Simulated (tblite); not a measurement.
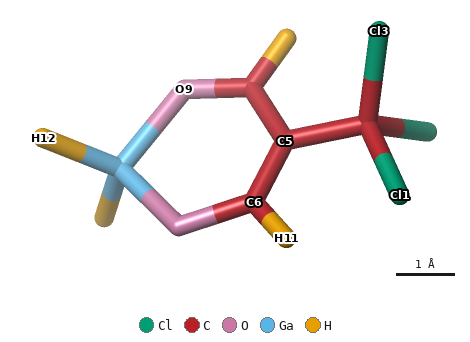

Fig. 1: The structure as given in the input (stick view, seen at a tilt; atoms are numbered from 1 in the order of the input). Sticks mark near contacts.

Geometry relaxation, with input and output: C4H4Cl3GaO2 (part 1 of 2)

- system: C4H4Cl3GaO2
- method: GFN2-xTB geometry optimisation, gas phase (tblite 0.8.0)

It belongs to a series of runs on one base structure; here: H on C replaced by CCl3.

## Log
```
step      E/eV     max force
  0    -913.83029    6.835
  1    -914.35935    2.418
  2    -914.50549    1.508
  3    -914.60659    0.988
  4    -914.66445    0.682
  5    -914.70588    0.614
  6    -914.73975    0.509
  7    -914.76462    0.394
  8    -914.77616    0.208
  9    -914.78215    0.144
 10    -914.78533    0.144
 11    -914.78848    0.134
 12    -914.79114    0.122
 13    -914.79284    0.093
 14    -914.79380    0.068
 15    -914.79453    0.063
 16    -914.79521    0.078
 17    -914.79578    0.065
 18    -914.79616    0.053
 19    -914.79637    0.035
 20    -914.79653    0.039
 21    -914.79669    0.035
 22    -914.79684    0.032
 23    -914.79697    0.030
 24    -914.79705    0.027
 25    -914.79710    0.017
 26    -914.79713    0.014
 27    -914.79715    0.015
 28    -914.79718    0.023
 29    -914.79722    0.025
 30    -914.79726    0.016
 31    -914.79729    0.014
 32    -914.79732    0.015
 33    -914.79734    0.021
 34    -914.79738    0.022
 35    -914.79743    0.021
 36    -914.79749    0.025
 37    -914.79757    0.026
 38    -914.79763    0.020
 39    -914.79767    0.016
 40    -914.79770    0.017
 41    -914.79773    0.019
 42    -914.79778    0.020
 43    -914.79784    0.024
 44    -914.79789    0.021
 45    -914.79792    0.018
 46    -914.79795    0.018
 47    -914.79799    0.023
 48    -914.79805    0.027
 49    -914.79811    0.023
 50    -914.79815    0.016
 51    -914.79816    0.010
```

## Trajectory as extended XYZ (Å, eV, eV/Å), 34 of the 52 frames kept, from step=0 to step=51
```
14
Properties=species:S:1:pos:R:3:forces:R:3 step=0 energy=-913.83029
Cl   -2.7183   -1.5856   -0.5536   -1.0220   0.1800  -0.3630
C    -2.0711    0.0305   -0.2532    0.1870  -0.0650   0.8350
Cl   -2.5798    1.1938   -1.4503   -0.0680   0.0900  -0.4950
Cl   -2.7651    0.5628    1.3183   -0.1160   0.0980   0.2590
C    -0.5668   -0.0279   -0.0851   -1.7270   3.0520  -0.0540
C    -0.0244   -1.2159   -0.2142    5.7290  -3.7280   0.0650
O     1.3364   -1.4795   -0.1117   -4.2110   0.9010  -0.3510
Ga    2.4650   -0.0447    0.2282    2.4580  -0.7370   0.5300
O     1.3296    1.4002    0.3212   -1.3310  -0.1310  -0.2420
C     0.0982    1.2128    0.1670    0.3110   0.1310   0.0200
H    -0.6556   -2.0991   -0.4114    0.8410   0.2370   0.0980
H     3.5683    0.1255   -0.9136   -0.5120   0.0410   0.1860
H     3.1037   -0.1948    1.7076   -0.3670   0.0890  -0.4750
H    -0.5208    2.1213    0.2286   -0.1690  -0.1570  -0.0120
14
Properties=species:S:1:pos:R:3:forces:R:3 step=2 energy=-914.50549
Cl   -2.7432   -1.5799   -0.5628   -0.6220   0.2850  -0.2330
C    -2.0682    0.0303   -0.2330   -0.0930  -0.0010   0.3930
Cl   -2.5828    1.1957   -1.4629   -0.0760  -0.0520  -0.2410
Cl   -2.7700    0.5657    1.3260   -0.1650   0.0850   0.2160
C    -0.5824    0.0050   -0.0901    0.1230  -0.5710  -0.2400
C     0.0510   -1.2542   -0.2115   -0.4510   0.7570   0.0560
O     1.2768   -1.4672   -0.1173    0.2860   0.0010   0.0020
Ga    2.5268   -0.0574    0.2428    1.4500  -0.0140   0.4150
O     1.3234    1.3961    0.3177   -0.7790  -0.4530  -0.2170
C     0.0768    1.2118    0.1633    0.4220   0.0030  -0.0300
H    -0.6338   -2.0968   -0.4093    0.6120  -0.0220   0.0560
H     3.5556    0.1256   -0.9101   -0.2570  -0.0430  -0.0390
H     3.0945   -0.1940    1.6963   -0.1840  -0.0740  -0.1540
H    -0.5253    2.1188    0.2286   -0.2680   0.0980   0.0160
14
Properties=species:S:1:pos:R:3:forces:R:3 step=3 energy=-914.60659
Cl   -2.7627   -1.5721   -0.5701   -0.4740   0.3230  -0.1530
C    -2.0697    0.0306   -0.2195   -0.1570  -0.0440   0.1280
Cl   -2.5854    1.1951   -1.4714    0.0090  -0.1340  -0.0450
Cl   -2.7752    0.5683    1.3329   -0.0670   0.0670   0.1180
C    -0.5767   -0.0092   -0.0974   -0.6830   0.7140  -0.0040
C     0.0444   -1.2345   -0.2093    0.4950  -0.6310  -0.0830
O     1.2784   -1.4666   -0.1179    0.1210   0.3070   0.0440
Ga    2.5737   -0.0596    0.2558    0.7160  -0.1080   0.1770
O     1.3130    1.3854    0.3129   -0.5160  -0.3940  -0.1700
C     0.0717    1.2104    0.1605    0.4120  -0.0660  -0.0440
H    -0.6150   -2.0976   -0.4077    0.4480   0.0590   0.0620
H     3.5469    0.1245   -0.9102   -0.0560   0.0030  -0.1940
H     3.0882   -0.1956    1.6902   -0.0260  -0.0780   0.1630
H    -0.5321    2.1205    0.2290   -0.2210  -0.0190   0.0020
14
Properties=species:S:1:pos:R:3:forces:R:3 step=5 energy=-914.70588
Cl   -2.8069   -1.5475   -0.5853   -0.2070   0.2010  -0.0270
C    -2.0822    0.0304   -0.2006   -0.3160   0.0320  -0.1910
Cl   -2.5885    1.1880   -1.4823   -0.0050  -0.0780   0.0910
Cl   -2.7848    0.5748    1.3466   -0.0360   0.0610   0.0490
C    -0.5962   -0.0034   -0.1057   -0.1560  -0.0170   0.0940
C     0.0563   -1.2305   -0.2097    0.2420   0.0120  -0.0220
O     1.2911   -1.4493   -0.1157    0.2280   0.4180   0.0790
Ga    2.6545   -0.0672    0.2757   -0.2530  -0.0150  -0.1330
O     1.2984    1.3558    0.3018    0.1010  -0.2530  -0.0750
C     0.0625    1.2075    0.1531   -0.0120  -0.0560  -0.0480
H    -0.5753   -2.1000   -0.4037    0.0730  -0.1680  -0.0050
H     3.5368    0.1239   -0.9231    0.2070   0.0400  -0.3860
H     3.0820   -0.2020    1.6974    0.1800  -0.1050   0.5780
H    -0.5483    2.1189    0.2293   -0.0460  -0.0730  -0.0040
14
Properties=species:S:1:pos:R:3:forces:R:3 step=6 energy=-914.73975
Cl   -2.8317   -1.5313   -0.5926   -0.1320   0.0600   0.0110
C    -2.0961    0.0311   -0.1973   -0.1660   0.0540  -0.2020
Cl   -2.5899    1.1827   -1.4847   -0.0430   0.0270   0.0710
Cl   -2.7900    0.5793    1.3538   -0.0400   0.0620   0.0220
C    -0.6086   -0.0025   -0.1070    0.1170  -0.3090   0.0910
C     0.0664   -1.2271   -0.2105   -0.0350   0.2060   0.0080
O     1.3037   -1.4310   -0.1125    0.1290   0.3860   0.0560
Ga    2.6833   -0.0707    0.2810   -0.3710   0.0260  -0.1060
O     1.2941    1.3360    0.2948    0.2590  -0.1150  -0.0400
C     0.0591    1.2051    0.1487   -0.2420  -0.1200  -0.0390
H    -0.5560   -2.1056   -0.4021    0.0560  -0.1360  -0.0080
H     3.5379    0.1247   -0.9389    0.2160   0.0360  -0.3200
H     3.0840   -0.2076    1.7157    0.1850  -0.0860   0.4660
H    -0.5567    2.1163    0.2294    0.0700  -0.0880  -0.0090
14
Properties=species:S:1:pos:R:3:forces:R:3 step=8 energy=-914.77616
Cl   -2.8669   -1.5116   -0.6004   -0.0590  -0.0990   0.0350
C    -2.1160    0.0340   -0.2019    0.0940   0.0130  -0.0440
Cl   -2.5940    1.1797   -1.4845   -0.0630   0.1600   0.0050
Cl   -2.7977    0.5874    1.3623   -0.0220   0.0450  -0.0580
C    -0.6219   -0.0112   -0.1043    0.0660  -0.1950   0.0310
C     0.0770   -1.2204   -0.2113   -0.1620   0.0690   0.0360
O     1.3208   -1.3918   -0.1070   -0.0940   0.1780  -0.0100
Ga    2.7012   -0.0728    0.2844   -0.1220   0.0840   0.0340
O     1.2924    1.3086    0.2839    0.0290   0.0750  -0.0310
C     0.0525    1.1958    0.1433   -0.0960  -0.1540   0.0210
H    -0.5289   -2.1162   -0.4003    0.1000  -0.0510  -0.0070
H     3.5482    0.1268   -0.9695    0.0710  -0.0060  -0.0080
H     3.0946   -0.2177    1.7544    0.1070  -0.0300   0.0130
H    -0.5621    2.1089    0.2289    0.1510  -0.0910  -0.0170
14
Properties=species:S:1:pos:R:3:forces:R:3 step=9 energy=-914.78215
Cl   -2.8720   -1.5118   -0.6000   -0.0340  -0.0670   0.0300
C    -2.1167    0.0348   -0.2054    0.0500  -0.0140   0.0140
Cl   -2.5960    1.1833   -1.4834   -0.0420   0.1380   0.0050
Cl   -2.7989    0.5896    1.3615   -0.0100   0.0350  -0.0780
C    -0.6231   -0.0162   -0.1022   -0.0620  -0.0250   0.0050
C     0.0756   -1.2198   -0.2107   -0.0810  -0.0490   0.0260
O     1.3207   -1.3808   -0.1063   -0.0850   0.0880  -0.0170
Ga    2.6956   -0.0706    0.2844    0.0300   0.0880   0.0580
O     1.2924    1.3070    0.2816   -0.0550   0.0710  -0.0300
C     0.0514    1.1906    0.1434    0.0160  -0.0920   0.0300
H    -0.5240   -2.1191   -0.4003    0.0870  -0.0620  -0.0120
H     3.5528    0.1272   -0.9748    0.0090  -0.0190   0.0860
H     3.0998   -0.2200    1.7618    0.0740  -0.0150  -0.0990
H    -0.5584    2.1053    0.2283    0.1030  -0.0770  -0.0170
14
Properties=species:S:1:pos:R:3:forces:R:3 step=11 energy=-914.78848
Cl   -2.8782   -1.5150   -0.5977    0.0080   0.0200   0.0170
C    -2.1167    0.0347   -0.2081   -0.1040  -0.0090   0.0180
Cl   -2.6000    1.1942   -1.4816   -0.0020   0.0450   0.0360
Cl   -2.8007    0.5938    1.3560   -0.0140   0.0280  -0.0580
C    -0.6276   -0.0222   -0.1000   -0.0980   0.0750  -0.0110
C     0.0704   -1.2216   -0.2088    0.0360  -0.0950  -0.0040
O     1.3167   -1.3660   -0.1064    0.0070  -0.0100  -0.0010
Ga    2.6924   -0.0634    0.2872    0.1040   0.0700   0.0260
O     1.2909    1.3092    0.2780   -0.0300   0.0000  -0.0110
C     0.0505    1.1813    0.1450    0.0730   0.0150   0.0050
H    -0.5152   -2.1266   -0.4013    0.0220  -0.0990  -0.0180
H     3.5575    0.1263   -0.9743   -0.0270  -0.0220   0.1290
H     3.1092   -0.2230    1.7630    0.0520  -0.0070  -0.1210
H    -0.5500    2.0979    0.2269   -0.0270  -0.0110  -0.0080
14
Properties=species:S:1:pos:R:3:forces:R:3 step=12 energy=-914.79114
Cl   -2.8823   -1.5155   -0.5966    0.0190   0.0450   0.0090
C    -2.1195    0.0346   -0.2082   -0.1220   0.0100  -0.0020
Cl   -2.6022    1.2007   -1.4803    0.0090   0.0010   0.0450
Cl   -2.8023    0.5967    1.3523   -0.0300   0.0290  -0.0220
C    -0.6317   -0.0244   -0.0996   -0.0440   0.0430  -0.0110
C     0.0682   -1.2235   -0.2078    0.0570  -0.0610  -0.0190
O     1.3153   -1.3587   -0.1065    0.0400  -0.0370   0.0110
Ga    2.6962   -0.0582    0.2900    0.0540   0.0510  -0.0070
O     1.2900    1.3096    0.2757    0.0170  -0.0360   0.0030
C     0.0503    1.1769    0.1456    0.0390   0.0420  -0.0170
H    -0.5092   -2.1330   -0.4021   -0.0040  -0.0890  -0.0140
H     3.5586    0.1253   -0.9710   -0.0120  -0.0150   0.1030
H     3.1148   -0.2248    1.7604    0.0560  -0.0070  -0.0760
H    -0.5469    2.0939    0.2259   -0.0780   0.0240  -0.0020
14
Properties=species:S:1:pos:R:3:forces:R:3 step=14 energy=-914.79380
Cl   -2.8868   -1.5137   -0.5956    0.0040   0.0280  -0.0050
C    -2.1269    0.0353   -0.2080    0.0010   0.0280  -0.0110
Cl   -2.6043    1.2072   -1.4773    0.0000  -0.0130   0.0220
Cl   -2.8061    0.6015    1.3485   -0.0510   0.0320   0.0290
C    -0.6367   -0.0261   -0.1000    0.0380  -0.0280  -0.0090
C     0.0677   -1.2267   -0.2078    0.0190   0.0080  -0.0220
O     1.3159   -1.3529   -0.1060    0.0220  -0.0430   0.0140
Ga    2.7033   -0.0509    0.2928   -0.0520   0.0150  -0.0180
O     1.2900    1.3077    0.2735    0.0160  -0.0380   0.0100
C     0.0501    1.1738    0.1449   -0.0380   0.0170  -0.0320
H    -0.5021   -2.1432   -0.4034    0.0020  -0.0180   0.0010
H     3.5596    0.1237   -0.9635    0.0370   0.0020   0.0220
H     3.1234   -0.2272    1.7548    0.0660  -0.0090   0.0000
H    -0.5478    2.0911    0.2250   -0.0650   0.0190  -0.0010
14
Properties=species:S:1:pos:R:3:forces:R:3 step=15 energy=-914.79453
Cl   -2.8873   -1.5125   -0.5954   -0.0060   0.0150  -0.0090
C    -2.1290    0.0362   -0.2083    0.0550   0.0200   0.0030
Cl   -2.6047    1.2083   -1.4758   -0.0050  -0.0030   0.0040
Cl   -2.8083    0.6034    1.3482   -0.0450   0.0270   0.0300
C    -0.6372   -0.0267   -0.1004    0.0370  -0.0290  -0.0110
C     0.0684   -1.2279   -0.2085   -0.0050   0.0170  -0.0130
O     1.3167   -1.3532   -0.1054    0.0020  -0.0370   0.0090
Ga    2.7035   -0.0487    0.2929   -0.0590   0.0000  -0.0020
O     1.2902    1.3062    0.2733   -0.0190  -0.0180   0.0060
C     0.0497    1.1739    0.1439   -0.0470  -0.0040  -0.0230
H    -0.5007   -2.1462   -0.4037    0.0140   0.0150   0.0050
H     3.5607    0.1233   -0.9606    0.0480   0.0070  -0.0030
H     3.1272   -0.2279    1.7530    0.0620  -0.0070   0.0080
H    -0.5500    2.0911    0.2247   -0.0340  -0.0030  -0.0050
14
Properties=species:S:1:pos:R:3:forces:R:3 step=17 energy=-914.79578
Cl   -2.8880   -1.5097   -0.5952   -0.0110   0.0080  -0.0070
C    -2.1294    0.0385   -0.2087    0.0530  -0.0110   0.0290
Cl   -2.6056    1.2105   -1.4728   -0.0030   0.0100  -0.0190
Cl   -2.8144    0.6083    1.3487   -0.0060   0.0050   0.0010
C    -0.6368   -0.0285   -0.1015   -0.0080   0.0000  -0.0110
C     0.0697   -1.2300   -0.2102   -0.0150   0.0040   0.0100
O     1.3177   -1.3556   -0.1041   -0.0180  -0.0190  -0.0010
Ga    2.6995   -0.0446    0.2929   -0.0080  -0.0250   0.0180
O     1.2886    1.3035    0.2733   -0.0590   0.0280  -0.0010
C     0.0474    1.1736    0.1413   -0.0210  -0.0220   0.0070
H    -0.4978   -2.1505   -0.4042    0.0120   0.0440   0.0030
H     3.5657    0.1231   -0.9554    0.0370   0.0130  -0.0160
H     3.1379   -0.2295    1.7500    0.0390  -0.0010  -0.0010
H    -0.5553    2.0904    0.2238    0.0090  -0.0340  -0.0130
14
Properties=species:S:1:pos:R:3:forces:R:3 step=19 energy=-914.79637
Cl   -2.8893   -1.5076   -0.5955   -0.0050   0.0070  -0.0020
C    -2.1279    0.0391   -0.2075   -0.0260  -0.0140   0.0070
Cl   -2.6062    1.2123   -1.4722    0.0090   0.0000  -0.0090
Cl   -2.8178    0.6111    1.3488    0.0190  -0.0070  -0.0150
C    -0.6372   -0.0299   -0.1025   -0.0190   0.0060   0.0050
C     0.0698   -1.2306   -0.2104   -0.0050  -0.0040   0.0130
O     1.3174   -1.3572   -0.1034    0.0030  -0.0010   0.0030
Ga    2.6976   -0.0438    0.2938    0.0250  -0.0240  -0.0010
O     1.2853    1.3035    0.2732   -0.0120   0.0280   0.0040
C     0.0448    1.1723    0.1403    0.0040  -0.0050   0.0140
H    -0.4956   -2.1509   -0.4043   -0.0200   0.0160  -0.0040
H     3.5703    0.1237   -0.9537    0.0120   0.0110   0.0020
H     3.1459   -0.2305    1.7487    0.0240   0.0010  -0.0040
H    -0.5577    2.0882    0.2226   -0.0100  -0.0140  -0.0120
14
Properties=species:S:1:pos:R:3:forces:R:3 step=20 energy=-914.79653
Cl   -2.8901   -1.5068   -0.5958   -0.0060   0.0010  -0.0010
C    -2.1281    0.0388   -0.2069   -0.0380  -0.0060  -0.0080
Cl   -2.6061    1.2127   -1.4725    0.0110  -0.0040  -0.0040
Cl   -2.8181    0.6116    1.3485    0.0190  -0.0070  -0.0110
C    -0.6378   -0.0302   -0.1027   -0.0080  -0.0030   0.0120
C     0.0696   -1.2306   -0.2101    0.0030  -0.0010   0.0090
O     1.3173   -1.3575   -0.1031    0.0020   0.0060   0.0050
Ga    2.6982   -0.0444    0.2941    0.0220  -0.0180  -0.0110
O     1.2840    1.3042    0.2732    0.0130   0.0160   0.0080
C     0.0439    1.1717    0.1405    0.0050   0.0060   0.0100
H    -0.4953   -2.1504   -0.4044   -0.0290   0.0000  -0.0060
H     3.5718    0.1242   -0.9535    0.0050   0.0100   0.0070
H     3.1484   -0.2308    1.7484    0.0220   0.0010  -0.0020
H    -0.5584    2.0871    0.2219   -0.0210  -0.0020  -0.0090
14
Properties=species:S:1:pos:R:3:forces:R:3 step=22 energy=-914.79684
Cl   -2.8921   -1.5054   -0.5964   -0.0140  -0.0180  -0.0030
C    -2.1299    0.0382   -0.2062   -0.0040   0.0100  -0.0260
Cl   -2.6053    1.2134   -1.4732    0.0090  -0.0060  -0.0010
Cl   -2.8179    0.6123    1.3476    0.0060  -0.0020   0.0070
C    -0.6392   -0.0311   -0.1022    0.0130  -0.0080   0.0210
C     0.0692   -1.2308   -0.2090   -0.0040   0.0030  -0.0010
O     1.3173   -1.3579   -0.1023   -0.0060   0.0140   0.0080
Ga    2.7003   -0.0466    0.2942    0.0050  -0.0010  -0.0120
O     1.2822    1.3063    0.2738    0.0270  -0.0130   0.0100
C     0.0426    1.1709    0.1412    0.0020   0.0140   0.0000
H    -0.4966   -2.1494   -0.4049   -0.0250  -0.0140  -0.0040
H     3.5752    0.1258   -0.9525    0.0000   0.0080   0.0050
H     3.1551   -0.2312    1.7476    0.0150   0.0000  -0.0020
H    -0.5615    2.0850    0.2201   -0.0230   0.0130  -0.0030
14
Properties=species:S:1:pos:R:3:forces:R:3 step=23 energy=-914.79697
Cl   -2.8930   -1.5053   -0.5967   -0.0140  -0.0180  -0.0040
C    -2.1308    0.0381   -0.2065    0.0190   0.0090  -0.0210
Cl   -2.6047    1.2135   -1.4735    0.0060  -0.0050  -0.0040
Cl   -2.8176    0.6125    1.3473    0.0000  -0.0010   0.0110
C    -0.6395   -0.0315   -0.1015    0.0120   0.0000   0.0170
C     0.0690   -1.2310   -0.2085   -0.0170   0.0000  -0.0030
O     1.3171   -1.3580   -0.1017   -0.0060   0.0120   0.0080
Ga    2.7012   -0.0476    0.2938   -0.0010   0.0060  -0.0030
O     1.2818    1.3070    0.2744    0.0130  -0.0200   0.0090
C     0.0422    1.1710    0.1415    0.0020   0.0080  -0.0020
H    -0.4980   -2.1492   -0.4053   -0.0110  -0.0090  -0.0010
H     3.5767    0.1268   -0.9517   -0.0010   0.0070   0.0000
H     3.1585   -0.2313    1.7471    0.0100  -0.0010  -0.0050
H    -0.5635    2.0845    0.2192   -0.0110   0.0110  -0.0010
14
Properties=species:S:1:pos:R:3:forces:R:3 step=25 energy=-914.79710
Cl   -2.8943   -1.5060   -0.5970   -0.0050   0.0000  -0.0010
C    -2.1308    0.0383   -0.2077    0.0150  -0.0020   0.0010
Cl   -2.6037    1.2133   -1.4740    0.0050  -0.0050  -0.0060
Cl   -2.8173    0.6127    1.3473   -0.0020  -0.0030   0.0010
C    -0.6394   -0.0317   -0.1000   -0.0030   0.0080   0.0000
C     0.0681   -1.2313   -0.2082   -0.0100  -0.0010   0.0010
O     1.3164   -1.3578   -0.1008   -0.0090   0.0000   0.0040
Ga    2.7016   -0.0483    0.2934   -0.0020   0.0080   0.0060
O     1.2819    1.3070    0.2754   -0.0080  -0.0130   0.0070
C     0.0421    1.1715    0.1419    0.0010  -0.0020   0.0010
H    -0.5000   -2.1493   -0.4057    0.0040   0.0020   0.0020
H     3.5782    0.1281   -0.9510   -0.0030   0.0070  -0.0060
H     3.1623   -0.2314    1.7461    0.0050  -0.0010  -0.0080
H    -0.5656    2.0844    0.2182    0.0110   0.0020  -0.0010
14
Properties=species:S:1:pos:R:3:forces:R:3 step=26 energy=-914.79713
Cl   -2.8947   -1.5062   -0.5971    0.0000   0.0060   0.0000
C    -2.1304    0.0384   -0.2080    0.0000  -0.0040   0.0050
Cl   -2.6034    1.2132   -1.4742    0.0050  -0.0050  -0.0060
Cl   -2.8173    0.6126    1.3473   -0.0010  -0.0040  -0.0040
C    -0.6394   -0.0316   -0.0997   -0.0070   0.0040  -0.0050
C     0.0677   -1.2313   -0.2081    0.0000   0.0000   0.0030
O     1.3160   -1.3576   -0.1006   -0.0080  -0.0030   0.0040
Ga    2.7016   -0.0482    0.2934   -0.0010   0.0060   0.0040
O     1.2819    1.3066    0.2758   -0.0060  -0.0080   0.0070
C     0.0421    1.1716    0.1420    0.0000  -0.0030   0.0030
H    -0.5003   -2.1493   -0.4057    0.0030   0.0030   0.0010
H     3.5783    0.1285   -0.9510   -0.0040   0.0060  -0.0050
H     3.1630   -0.2315    1.7458    0.0050  -0.0010  -0.0060
H    -0.5657    2.0845    0.2181    0.0140   0.0020  -0.0010
14
Properties=species:S:1:pos:R:3:forces:R:3 step=28 energy=-914.79718
Cl   -2.8955   -1.5061   -0.5974    0.0060   0.0080   0.0010
C    -2.1300    0.0382   -0.2082   -0.0230  -0.0010   0.0040
Cl   -2.6025    1.2125   -1.4751    0.0030  -0.0030  -0.0040
Cl   -2.8173    0.6123    1.3472   -0.0020  -0.0020  -0.0060
C    -0.6398   -0.0313   -0.0995   -0.0040  -0.0050  -0.0060
C     0.0668   -1.2313   -0.2077    0.0070   0.0010   0.0040
O     1.3149   -1.3575   -0.0997    0.0070  -0.0060   0.0050
Ga    2.7017   -0.0476    0.2937   -0.0020   0.0020  -0.0060
O     1.2816    1.3053    0.2770    0.0050   0.0010   0.0090
C     0.0419    1.1715    0.1423   -0.0020  -0.0040   0.0020
H    -0.5007   -2.1493   -0.4057   -0.0020   0.0010   0.0010
H     3.5783    0.1297   -0.9514   -0.0080   0.0060  -0.0020
H     3.1649   -0.2317    1.7449    0.0050  -0.0020   0.0000
H    -0.5651    2.0848    0.2176    0.0100   0.0040  -0.0010
```

The GFN2-xTB geometry optimisation behind this (14 atoms in its input) took 1.8 s of wall time on one thread of Intel Xeon at 2.5 GHz, with a peak memory of 0.18 GiB. The host was shared, so the time is rough.
